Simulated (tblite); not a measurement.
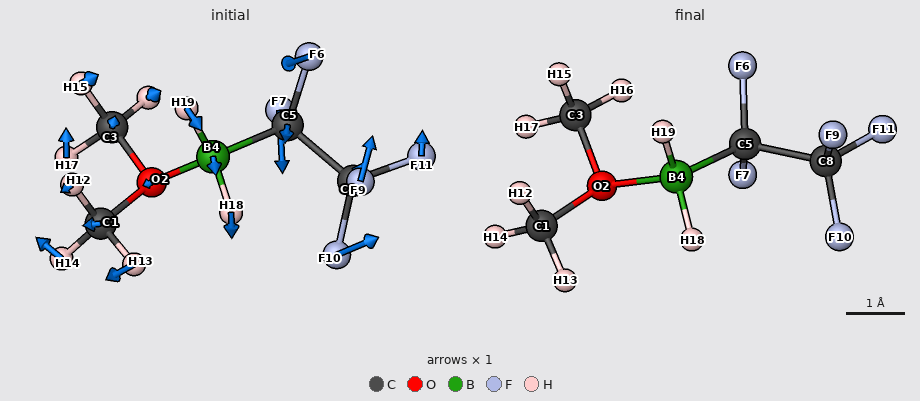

The structure of C$_{4}$H$_{8}$BF$_{5}$O before (left) and after (right) a relaxation, at one scale. The blue arrows give the displacements, at their true length.

A ball-and-stick model, seen from a free direction.

The calculation used tblite, GFN2-xTB geometry optimisation, gas phase. 

> What changed between the two?

The energy falls by 1.097 eV in 150 geometry steps. The atom that moves furthest after the best rigid fit is F7 (1.13 Å). Largest moves by element: F 1.13 Å, H 0.70 Å, C 0.42 Å, B 0.37 Å, O 0.19 Å. Some distances before and after: O2–B4 1.447 → 1.603 Å, O2–C3 1.349 → 1.424 Å, B4–C5 1.572 → 1.643 Å, C8–F10 1.392 → 1.338 Å. Bond angles that change, for instance: O2–B4–C5 116.3° → 105.6°, H18–B4–H19 107.9° → 115.8°, O2–C3–H15 117.8° → 111.1°. Among other motions, groups turn about B4–C5 by about 50°.

Run time: the GFN2-xTB geometry optimisation behind this (19 atoms in its input) took 1.9 s on one thread of Intel Xeon at 2.7 GHz, with a peak memory of 0.18 GiB. The host was shared with other jobs.
